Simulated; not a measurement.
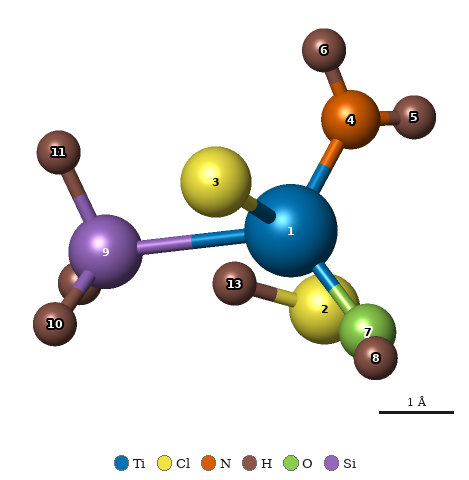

Fig. 1: The structure as given in the input (ball-and-stick view, seen at a tilt; atoms are numbered from 1 in the order of the input). Sticks mark near contacts.

TiSiNH$_{7}$Cl$_{2}$O: molecular dynamics (part 1 of 3)

The run: molecular dynamics of TiSiNH$_{7}$Cl$_{2}$O. Method and program: RKS PBE/def2-SVP.

It belongs to a series of runs on one base structure; here: dynamics from the highest image of the converged band. Figures and captions count atoms from 1; the log counts them from 0 in places.

Input file
```yaml
crystal:
  periodic: [false, false, false]
  atoms:
    - { symbol: Ti, position_ang: [-0.293272, -0.592942, -0.214448] }
    - { symbol: Cl, position_ang: [-0.950723, -0.357875, 2.540343] }
    - { symbol: Cl, position_ang: [0.734808, -1.17136, -2.083271] }
    - { symbol: "N", position_ang: [-0.2113, 1.263587, -0.134172] }
    - { symbol: H, position_ang: [-0.894121, 1.892578, 0.30296] }
    - { symbol: H, position_ang: [0.543152, 1.794517, -0.586944] }
    - { symbol: O, position_ang: [-1.910927, -1.355645, -0.229883] }
    - { symbol: H, position_ang: [-2.264588, -1.891788, -0.964829] }
    - { symbol: Si, position_ang: [1.868508, -1.707724, 1.022413] }
    - { symbol: H, position_ang: [1.910774, -3.146136, 0.566955] }
    - { symbol: H, position_ang: [3.057619, -0.984291, 0.438856] }
    - { symbol: H, position_ang: [2.108186, -1.746232, 2.518859] }
    - { symbol: H, position_ang: [0.226684, -0.86949, 1.97276] }
basis:
  gaussian: { orbitals: def2-SVP }
hamiltonian:
  xc: pbe
md:
  timestep: 0.5
  n_steps: 200
  ensemble: nve
  temperature: 300.0
  initial_velocities: maxwell_boltzmann
  seed: 9375
```

Hardware: 4 threads of Intel Xeon @ 2.60GHz (Ice Lake), 24 GiB of memory available, shared host.

Command:
```bash
dft run input.yaml --threads 4 --pin off --max-ram 5120MiB --backend cpu --events-out ev --progress --plain --runs-dir out
```

Log
```
Engine: dft, x86_64-unknown-linux-gnu
Functional definition: PBE
  parameter kappa = 0.804
  parameter beta = 0.06672455060314922
  exchange = pbe_x(kappa = kappa, mu = beta*pi^2/3)
  correlation = pbe_c(beta = beta)
1687 factors; their error is unknown
mean field evaluation 1: about -59637.8638 eV, gradient 8.7e1 eV
mean field evaluation 2: about -59315.8930 eV, gradient 3.8e2 eV
mean field evaluation 4: about -59614.0327 eV, gradient 1.5e2 eV
mean field evaluation 8: about -59652.9027 eV, gradient 3.5e-1 eV
mean field -59652.90354461 eV, -2192.2037710741 hartree, gradient 2.5e-5 eV, S^2 0.000000; 0 other end points of the search recorded, 0 dependent functions left out
the calculation of the forces begins
reference -59652.90363518 eV, -2192.2037744026 hartree; 46, 46 occupied and 102, 102 virtual orbitals, 1687 factors
md step     0: t =     0.00 fs  T =   300.0 K  F+E_penalty+E_count = -59652.90354461 eV  E_kin = 0.426558 eV  conserved = -59652.47698661 eV  (54 SCF iters)
these checks for a lower state are left out or cut short: starts, cluster_reference, orbital_swaps, neighbouring_geometries, increment
1687 factors; their error is unknown
mean field evaluation 16: about -59652.8986 eV, gradient 1.6e-1 eV
mean field -59652.89863205 eV, -2192.2035905409 hartree, gradient 2.2e-5 eV, S^2 0.000000; 0 other end points of the search recorded, 0 dependent functions left out
the calculation of the forces begins
reference -59652.89872252 eV, -2192.2035938656 hartree; 46, 46 occupied and 102, 102 virtual orbitals, 1687 factors
md step     1: t =     0.50 fs  T =   296.6 K  F+E_penalty+E_count = -59652.89863205 eV  E_kin = 0.421750 eV  conserved = -59652.47688155 eV  (34 SCF iters)
[... from here on the SCF iterations and repeated set-up lines of each step are left out, up to the last step ...]
md step     2: t =     1.00 fs  T =   287.7 K  F+E_penalty+E_count = -59652.88576310 eV  E_kin = 0.409138 eV  conserved = -59652.47662491 eV  (35 SCF iters)
md step     3: t =     1.50 fs  T =   276.1 K  F+E_penalty+E_count = -59652.86885382 eV  E_kin = 0.392527 eV  conserved = -59652.47632692 eV  (35 SCF iters)
md step     4: t =     2.00 fs  T =   264.7 K  F+E_penalty+E_count = -59652.85244344 eV  E_kin = 0.376313 eV  conserved = -59652.47613033 eV  (34 SCF iters)
md step     5: t =     2.50 fs  T =   255.6 K  F+E_penalty+E_count = -59652.83953766 eV  E_kin = 0.363414 eV  conserved = -59652.47612358 eV  (33 SCF iters)
md step     6: t =     3.00 fs  T =   249.0 K  F+E_penalty+E_count = -59652.83028397 eV  E_kin = 0.354001 eV  conserved = -59652.47628300 eV  (34 SCF iters)
md step     7: t =     3.50 fs  T =   243.2 K  F+E_penalty+E_count = -59652.82232347 eV  E_kin = 0.345831 eV  conserved = -59652.47649214 eV  (35 SCF iters)
md step     8: t =     4.00 fs  T =   236.2 K  F+E_penalty+E_count = -59652.81251686 eV  E_kin = 0.335892 eV  conserved = -59652.47662491 eV  (36 SCF iters)
md step     9: t =     4.50 fs  T =   226.6 K  F+E_penalty+E_count = -59652.79885559 eV  E_kin = 0.322239 eV  conserved = -59652.47661655 eV  (34 SCF iters)
md step    10: t =     5.00 fs  T =   214.5 K  F+E_penalty+E_count = -59652.78147920 eV  E_kin = 0.304997 eV  conserved = -59652.47648250 eV  (34 SCF iters)
md step    11: t =     5.50 fs  T =   201.3 K  F+E_penalty+E_count = -59652.76247963 eV  E_kin = 0.286190 eV  conserved = -59652.47629005 eV  (35 SCF iters)
md step    12: t =     6.00 fs  T =   189.0 K  F+E_penalty+E_count = -59652.74487485 eV  E_kin = 0.268756 eV  conserved = -59652.47611932 eV  (35 SCF iters)
md step    13: t =     6.50 fs  T =   179.6 K  F+E_penalty+E_count = -59652.73135734 eV  E_kin = 0.255325 eV  conserved = -59652.47603190 eV  (35 SCF iters)
md step    14: t =     7.00 fs  T =   173.9 K  F+E_penalty+E_count = -59652.72330563 eV  E_kin = 0.247248 eV  conserved = -59652.47605751 eV  (34 SCF iters)
md step    15: t =     7.50 fs  T =   171.7 K  F+E_penalty+E_count = -59652.72030857 eV  E_kin = 0.244120 eV  conserved = -59652.47618853 eV  (35 SCF iters)
md step    16: t =     8.00 fs  T =   171.5 K  F+E_penalty+E_count = -59652.72028898 eV  E_kin = 0.243907 eV  conserved = -59652.47638152 eV  (35 SCF iters)
md step    17: t =     8.50 fs  T =   171.3 K  F+E_penalty+E_count = -59652.72019744 eV  E_kin = 0.243630 eV  conserved = -59652.47656759 eV  (35 SCF iters)
md step    18: t =     9.00 fs  T =   169.1 K  F+E_penalty+E_count = -59652.71712169 eV  E_kin = 0.240453 eV  conserved = -59652.47666854 eV  (34 SCF iters)
md step    19: t =     9.50 fs  T =   163.8 K  F+E_penalty+E_count = -59652.70950680 eV  E_kin = 0.232878 eV  conserved = -59652.47662914 eV  (35 SCF iters)
md step    20: t =    10.00 fs  T =   155.8 K  F+E_penalty+E_count = -59652.69799788 eV  E_kin = 0.221548 eV  conserved = -59652.47645022 eV  (35 SCF iters)
md step    21: t =    10.50 fs  T =   147.1 K  F+E_penalty+E_count = -59652.68540719 eV  E_kin = 0.209207 eV  conserved = -59652.47620023 eV  (34 SCF iters)
md step    22: t =    11.00 fs  T =   140.4 K  F+E_penalty+E_count = -59652.67562207 eV  E_kin = 0.199628 eV  conserved = -59652.47599456 eV  (34 SCF iters)
md step    23: t =    11.50 fs  T =   137.8 K  F+E_penalty+E_count = -59652.67183249 eV  E_kin = 0.195898 eV  conserved = -59652.47593445 eV  (34 SCF iters)
md step    24: t =    12.00 fs  T =   139.9 K  F+E_penalty+E_count = -59652.67499009 eV  E_kin = 0.198943 eV  conserved = -59652.47604751 eV  (35 SCF iters)
md step    25: t =    12.50 fs  T =   145.7 K  F+E_penalty+E_count = -59652.68339342 eV  E_kin = 0.207124 eV  conserved = -59652.47626978 eV  (36 SCF iters)
md step    26: t =    13.00 fs  T =   152.7 K  F+E_penalty+E_count = -59652.69364990 eV  E_kin = 0.217162 eV  conserved = -59652.47648762 eV  (35 SCF iters)
md step    27: t =    13.50 fs  T =   158.8 K  F+E_penalty+E_count = -59652.70239929 eV  E_kin = 0.225794 eV  conserved = -59652.47660575 eV  (35 SCF iters)
md step    28: t =    14.00 fs  T =   162.6 K  F+E_penalty+E_count = -59652.70778141 eV  E_kin = 0.231188 eV  conserved = -59652.47659308 eV  (36 SCF iters)
md step    29: t =    14.50 fs  T =   164.2 K  F+E_penalty+E_count = -59652.70994169 eV  E_kin = 0.233458 eV  conserved = -59652.47648407 eV  (36 SCF iters)
md step    30: t =    15.00 fs  T =   164.7 K  F+E_penalty+E_count = -59652.71053242 eV  E_kin = 0.234186 eV  conserved = -59652.47634672 eV  (24 SCF iters)
md step    31: t =    15.50 fs  T =   165.6 K  F+E_penalty+E_count = -59652.71166688 eV  E_kin = 0.235418 eV  conserved = -59652.47624842 eV  (35 SCF iters)
md step    32: t =    16.00 fs  T =   167.8 K  F+E_penalty+E_count = -59652.71487332 eV  E_kin = 0.238645 eV  conserved = -59652.47622796 eV  (35 SCF iters)
md step    33: t =    16.50 fs  T =   171.7 K  F+E_penalty+E_count = -59652.72045593 eV  E_kin = 0.244165 eV  conserved = -59652.47629087 eV  (35 SCF iters)
md step    34: t =    17.00 fs  T =   176.5 K  F+E_penalty+E_count = -59652.72741104 eV  E_kin = 0.251003 eV  conserved = -59652.47640830 eV  (35 SCF iters)
md step    35: t =    17.50 fs  T =   181.0 K  F+E_penalty+E_count = -59652.73388012 eV  E_kin = 0.257350 eV  conserved = -59652.47653035 eV  (36 SCF iters)
md step    36: t =    18.00 fs  T =   183.8 K  F+E_penalty+E_count = -59652.73793856 eV  E_kin = 0.261333 eV  conserved = -59652.47660548 eV  (35 SCF iters)
md step    37: t =    18.50 fs  T =   184.1 K  F+E_penalty+E_count = -59652.73840485 eV  E_kin = 0.261802 eV  conserved = -59652.47660333 eV  (35 SCF iters)
md step    38: t =    19.00 fs  T =   182.0 K  F+E_penalty+E_count = -59652.73532156 eV  E_kin = 0.258795 eV  conserved = -59652.47652632 eV  (36 SCF iters)
md step    39: t =    19.50 fs  T =   178.3 K  F+E_penalty+E_count = -59652.72991018 eV  E_kin = 0.253501 eV  conserved = -59652.47640876 eV  (36 SCF iters)
md step    40: t =    20.00 fs  T =   174.2 K  F+E_penalty+E_count = -59652.72404207 eV  E_kin = 0.247744 eV  conserved = -59652.47629806 eV  (36 SCF iters)
md step    41: t =    20.50 fs  T =   171.1 K  F+E_penalty+E_count = -59652.71948127 eV  E_kin = 0.243242 eV  conserved = -59652.47623964 eV  (36 SCF iters)
md step    42: t =    21.00 fs  T =   169.4 K  F+E_penalty+E_count = -59652.71716409 eV  E_kin = 0.240902 eV  conserved = -59652.47626187 eV  (37 SCF iters)
md step    43: t =    21.50 fs  T =   169.1 K  F+E_penalty+E_count = -59652.71676112 eV  E_kin = 0.240400 eV  conserved = -59652.47636080 eV  (36 SCF iters)
md step    44: t =    22.00 fs  T =   169.0 K  F+E_penalty+E_count = -59652.71675368 eV  E_kin = 0.240260 eV  conserved = -59652.47649369 eV  (25 SCF iters)
md step    45: t =    22.50 fs  T =   167.7 K  F+E_penalty+E_count = -59652.71510225 eV  E_kin = 0.238507 eV  conserved = -59652.47659563 eV  (36 SCF iters)
md step    46: t =    23.00 fs  T =   164.3 K  F+E_penalty+E_count = -59652.71022367 eV  E_kin = 0.233605 eV  conserved = -59652.47661907 eV  (36 SCF iters)
md step    47: t =    23.50 fs  T =   158.4 K  F+E_penalty+E_count = -59652.70171890 eV  E_kin = 0.225160 eV  conserved = -59652.47655922 eV  (36 SCF iters)
md step    48: t =    24.00 fs  T =   150.5 K  F+E_penalty+E_count = -59652.69046081 eV  E_kin = 0.214010 eV  conserved = -59652.47645090 eV  (36 SCF iters)
md step    49: t =    24.50 fs  T =   141.9 K  F+E_penalty+E_count = -59652.67808028 eV  E_kin = 0.201737 eV  conserved = -59652.47634333 eV  (36 SCF iters)
md step    50: t =    25.00 fs  T =   133.6 K  F+E_penalty+E_count = -59652.66622284 eV  E_kin = 0.189951 eV  conserved = -59652.47627215 eV  (37 SCF iters)
md step    51: t =    25.50 fs  T =   126.4 K  F+E_penalty+E_count = -59652.65599108 eV  E_kin = 0.179745 eV  conserved = -59652.47624636 eV  (37 SCF iters)
md step    52: t =    26.00 fs  T =   120.6 K  F+E_penalty+E_count = -59652.64779711 eV  E_kin = 0.171547 eV  conserved = -59652.47625059 eV  (36 SCF iters)
md step    53: t =    26.50 fs  T =   116.3 K  F+E_penalty+E_count = -59652.64159745 eV  E_kin = 0.165340 eV  conserved = -59652.47625780 eV  (36 SCF iters)
md step    54: t =    27.00 fs  T =   113.3 K  F+E_penalty+E_count = -59652.63728545 eV  E_kin = 0.161033 eV  conserved = -59652.47625244 eV  (36 SCF iters)
md step    55: t =    27.50 fs  T =   111.6 K  F+E_penalty+E_count = -59652.63492494 eV  E_kin = 0.158684 eV  conserved = -59652.47624134 eV  (36 SCF iters)
md step    56: t =    28.00 fs  T =   111.4 K  F+E_penalty+E_count = -59652.63465900 eV  E_kin = 0.158413 eV  conserved = -59652.47624577 eV  (35 SCF iters)
md step    57: t =    28.50 fs  T =   112.6 K  F+E_penalty+E_count = -59652.63642359 eV  E_kin = 0.160150 eV  conserved = -59652.47627360 eV  (36 SCF iters)
md step    58: t =    29.00 fs  T =   115.0 K  F+E_penalty+E_count = -59652.63983722 eV  E_kin = 0.163531 eV  conserved = -59652.47630583 eV  (24 SCF iters)
md step    59: t =    29.50 fs  T =   118.3 K  F+E_penalty+E_count = -59652.64447366 eV  E_kin = 0.168161 eV  conserved = -59652.47631231 eV  (36 SCF iters)
md step    60: t =    30.00 fs  T =   122.4 K  F+E_penalty+E_count = -59652.65027763 eV  E_kin = 0.173990 eV  conserved = -59652.47628790 eV  (36 SCF iters)
md step    61: t =    30.50 fs  T =   127.5 K  F+E_penalty+E_count = -59652.65762055 eV  E_kin = 0.181355 eV  conserved = -59652.47626521 eV  (36 SCF iters)
md step    62: t =    31.00 fs  T =   134.0 K  F+E_penalty+E_count = -59652.66682620 eV  E_kin = 0.190541 eV  conserved = -59652.47628531 eV  (36 SCF iters)
md step    63: t =    31.50 fs  T =   141.5 K  F+E_penalty+E_count = -59652.67758359 eV  E_kin = 0.201227 eV  conserved = -59652.47635650 eV  (37 SCF iters)
md step    64: t =    32.00 fs  T =   149.4 K  F+E_penalty+E_count = -59652.68882584 eV  E_kin = 0.212379 eV  conserved = -59652.47644679 eV  (36 SCF iters)
md step    65: t =    32.50 fs  T =   156.6 K  F+E_penalty+E_count = -59652.69919488 eV  E_kin = 0.222684 eV  conserved = -59652.47651131 eV  (37 SCF iters)
md step    66: t =    33.00 fs  T =   162.6 K  F+E_penalty+E_count = -59652.70769021 eV  E_kin = 0.231162 eV  conserved = -59652.47652822 eV  (36 SCF iters)
md step    67: t =    33.50 fs  T =   167.0 K  F+E_penalty+E_count = -59652.71401309 eV  E_kin = 0.237508 eV  conserved = -59652.47650500 eV  (36 SCF iters)
md step    68: t =    34.00 fs  T =   170.2 K  F+E_penalty+E_count = -59652.71847993 eV  E_kin = 0.242017 eV  conserved = -59652.47646256 eV  (35 SCF iters)
md step    69: t =    34.50 fs  T =   172.5 K  F+E_penalty+E_count = -59652.72172152 eV  E_kin = 0.245304 eV  conserved = -59652.47641749 eV  (37 SCF iters)
md step    70: t =    35.00 fs  T =   174.5 K  F+E_penalty+E_count = -59652.72444795 eV  E_kin = 0.248076 eV  conserved = -59652.47637148 eV  (36 SCF iters)
md step    71: t =    35.50 fs  T =   176.6 K  F+E_penalty+E_count = -59652.72739404 eV  E_kin = 0.251070 eV  conserved = -59652.47632406 eV  (36 SCF iters)
md step    72: t =    36.00 fs  T =   179.3 K  F+E_penalty+E_count = -59652.73129437 eV  E_kin = 0.255006 eV  conserved = -59652.47628794 eV  (24 SCF iters)
md step    73: t =    36.50 fs  T =   183.1 K  F+E_penalty+E_count = -59652.73666559 eV  E_kin = 0.260372 eV  conserved = -59652.47629389 eV  (36 SCF iters)
md step    74: t =    37.00 fs  T =   187.8 K  F+E_penalty+E_count = -59652.74334832 eV  E_kin = 0.266978 eV  conserved = -59652.47637042 eV  (36 SCF iters)
md step    75: t =    37.50 fs  T =   192.4 K  F+E_penalty+E_count = -59652.75011366 eV  E_kin = 0.273603 eV  conserved = -59652.47651049 eV  (35 SCF iters)
md step    76: t =    38.00 fs  T =   195.6 K  F+E_penalty+E_count = -59652.75481340 eV  E_kin = 0.278157 eV  conserved = -59652.47665664 eV  (35 SCF iters)
md step    77: t =    38.50 fs  T =   195.9 K  F+E_penalty+E_count = -59652.75526479 eV  E_kin = 0.278537 eV  conserved = -59652.47672763 eV  (35 SCF iters)
md step    78: t =    39.00 fs  T =   192.5 K  F+E_penalty+E_count = -59652.75045067 eV  E_kin = 0.273775 eV  conserved = -59652.47667603 eV  (36 SCF iters)
md step    79: t =    39.50 fs  T =   186.2 K  F+E_penalty+E_count = -59652.74121368 eV  E_kin = 0.264687 eV  conserved = -59652.47652631 eV  (36 SCF iters)
md step    80: t =    40.00 fs  T =   178.3 K  F+E_penalty+E_count = -59652.72988387 eV  E_kin = 0.253523 eV  conserved = -59652.47636043 eV  (37 SCF iters)
md step    81: t =    40.50 fs  T =   170.7 K  F+E_penalty+E_count = -59652.71903514 eV  E_kin = 0.242771 eV  conserved = -59652.47626372 eV  (37 SCF iters)
md step    82: t =    41.00 fs  T =   164.5 K  F+E_penalty+E_count = -59652.71019523 eV  E_kin = 0.233927 eV  conserved = -59652.47626871 eV  (37 SCF iters)
md step    83: t =    41.50 fs  T =   159.6 K  F+E_penalty+E_count = -59652.70332606 eV  E_kin = 0.226981 eV  conserved = -59652.47634457 eV  (36 SCF iters)
md step    84: t =    42.00 fs  T =   155.3 K  F+E_penalty+E_count = -59652.69724871 eV  E_kin = 0.220814 eV  conserved = -59652.47643432 eV  (36 SCF iters)
md step    85: t =    42.50 fs  T =   150.5 K  F+E_penalty+E_count = -59652.69051947 eV  E_kin = 0.214028 eV  conserved = -59652.47649097 eV  (37 SCF iters)
md step    86: t =    43.00 fs  T =   144.6 K  F+E_penalty+E_count = -59652.68216670 eV  E_kin = 0.205670 eV  conserved = -59652.47649677 eV  (25 SCF iters)
md step    87: t =    43.50 fs  T =   137.5 K  F+E_penalty+E_count = -59652.67201456 eV  E_kin = 0.195562 eV  conserved = -59652.47645269 eV  (37 SCF iters)
md step    88: t =    44.00 fs  T =   129.6 K  F+E_penalty+E_count = -59652.66070057 eV  E_kin = 0.184333 eV  conserved = -59652.47636727 eV  (36 SCF iters)
md step    89: t =    44.50 fs  T =   121.9 K  F+E_penalty+E_count = -59652.64954597 eV  E_kin = 0.173290 eV  conserved = -59652.47625625 eV  (37 SCF iters)
md step    90: t =    45.00 fs  T =   115.4 K  F+E_penalty+E_count = -59652.64028244 eV  E_kin = 0.164131 eV  conserved = -59652.47615128 eV  (37 SCF iters)
md step    91: t =    45.50 fs  T =   111.4 K  F+E_penalty+E_count = -59652.63452836 eV  E_kin = 0.158428 eV  conserved = -59652.47609997 eV  (37 SCF iters)
md step    92: t =    46.00 fs  T =   110.4 K  F+E_penalty+E_count = -59652.63304887 eV  E_kin = 0.156906 eV  conserved = -59652.47614263 eV  (37 SCF iters)
md step    93: t =    46.50 fs  T =   111.7 K  F+E_penalty+E_count = -59652.63514948 eV  E_kin = 0.158867 eV  conserved = -59652.47628260 eV  (36 SCF iters)
md step    94: t =    47.00 fs  T =   114.1 K  F+E_penalty+E_count = -59652.63867093 eV  E_kin = 0.162204 eV  conserved = -59652.47646651 eV  (36 SCF iters)
md step    95: t =    47.50 fs  T =   115.5 K  F+E_penalty+E_count = -59652.64080784 eV  E_kin = 0.164199 eV  conserved = -59652.47660899 eV  (36 SCF iters)
md step    96: t =    48.00 fs  T =   114.5 K  F+E_penalty+E_count = -59652.63941250 eV  E_kin = 0.162774 eV  conserved = -59652.47663831 eV  (36 SCF iters)
md step    97: t =    48.50 fs  T =   110.8 K  F+E_penalty+E_count = -59652.63409496 eV  E_kin = 0.157562 eV  conserved = -59652.47653346 eV  (36 SCF iters)
md step    98: t =    49.00 fs  T =   105.6 K  F+E_penalty+E_count = -59652.62651469 eV  E_kin = 0.150173 eV  conserved = -59652.47634122 eV  (35 SCF iters)
md step    99: t =    49.50 fs  T =   100.9 K  F+E_penalty+E_count = -59652.61966550 eV  E_kin = 0.143515 eV  conserved = -59652.47615081 eV  (36 SCF iters)
md step   100: t =    50.00 fs  T =    98.8 K  F+E_penalty+E_count = -59652.61651519 eV  E_kin = 0.140469 eV  conserved = -59652.47604624 eV  (24 SCF iters)
md step   101: t =    50.50 fs  T =   100.3 K  F+E_penalty+E_count = -59652.61870768 eV  E_kin = 0.142643 eV  conserved = -59652.47606483 eV  (36 SCF iters)
md step   102: t =    51.00 fs  T =   105.3 K  F+E_penalty+E_count = -59652.62597490 eV  E_kin = 0.149790 eV  conserved = -59652.47618477 eV  (35 SCF iters)
md step   103: t =    51.50 fs  T =   112.6 K  F+E_penalty+E_count = -59652.63645730 eV  E_kin = 0.160112 eV  conserved = -59652.47634520 eV  (36 SCF iters)
md step   104: t =    52.00 fs  T =   120.4 K  F+E_penalty+E_count = -59652.64762283 eV  E_kin = 0.171139 eV  conserved = -59652.47648353 eV  (35 SCF iters)
md step   105: t =    52.50 fs  T =   127.1 K  F+E_penalty+E_count = -59652.65725837 eV  E_kin = 0.180703 eV  conserved = -59652.47655542 eV  (36 SCF iters)
```
